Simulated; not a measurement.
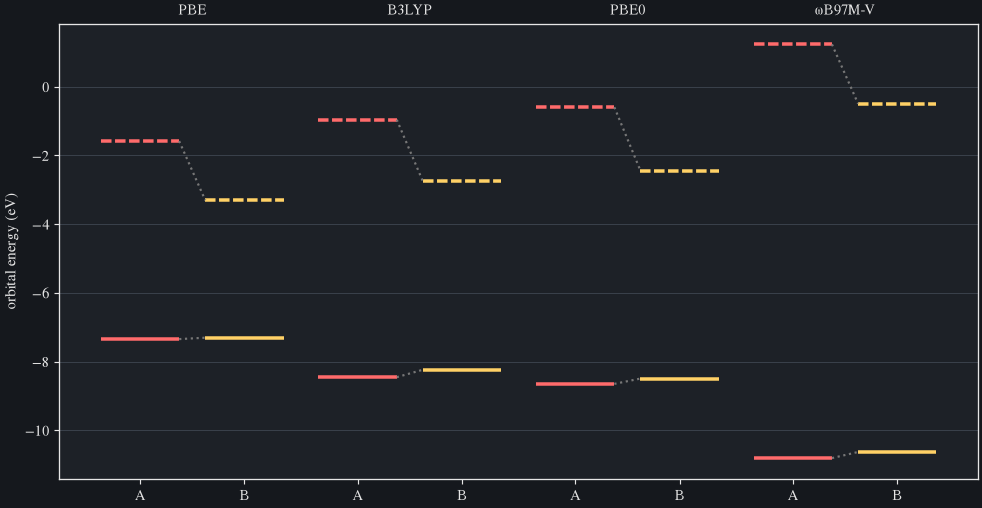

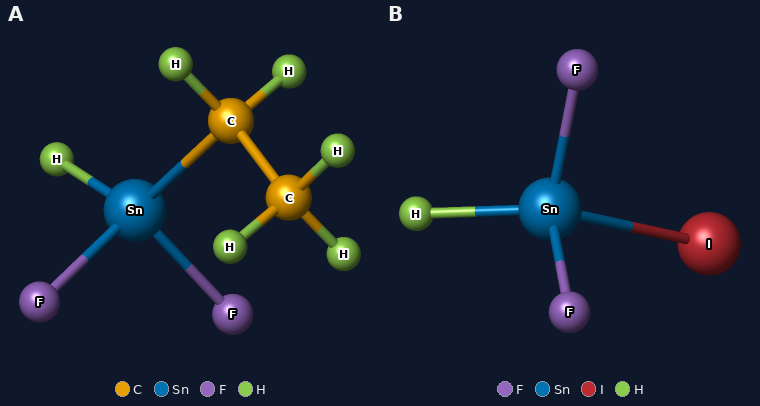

One change: A, C₂H₆F₂Sn (SMILES C[CH2][SnH]([F])[F]), becomes B, SnHIF₂ (SMILES [F][SnH]([F])[I]). C₂H₅ on Sn is replaced by I. HOMO (solid) and LUMO (dashed) computed in def2-TZVPP at PBE0-D4/def2-TZVP geometries, both minima by their frequencies, gas phase. Empty levels above zero depend strongly on the basis.

Question: What does the change do to HOMO and LUMO?

Answer: PBE: the HOMO rises by 0.04 eV, the LUMO falls by 1.72 eV, and the separation goes from 5.76 to 4.00 eV. B3LYP: the HOMO rises by 0.22 eV, the LUMO falls by 1.79 eV, and the separation goes from 7.49 to 5.48 eV. PBE0: the HOMO rises by 0.15 eV, the LUMO falls by 1.85 eV, and the separation goes from 8.05 to 6.05 eV. ωB97M-V: the HOMO rises by 0.18 eV, the LUMO falls by 1.73 eV, and the separation goes from 12.04 to 10.14 eV.

Question: Do the functionals agree on the effect?

Answer: They agree on the direction for both levels; the HOMO shift lies between 0.04 and 0.22 eV and the LUMO shift between −1.85 and −1.72 eV, while the separations themselves differ by up to 6.3 eV between functionals.

Note: core potentials past krypton; spin-orbit coupling is left out, and with Sn and I it can shift these values; one conformer of each flexible molecule.
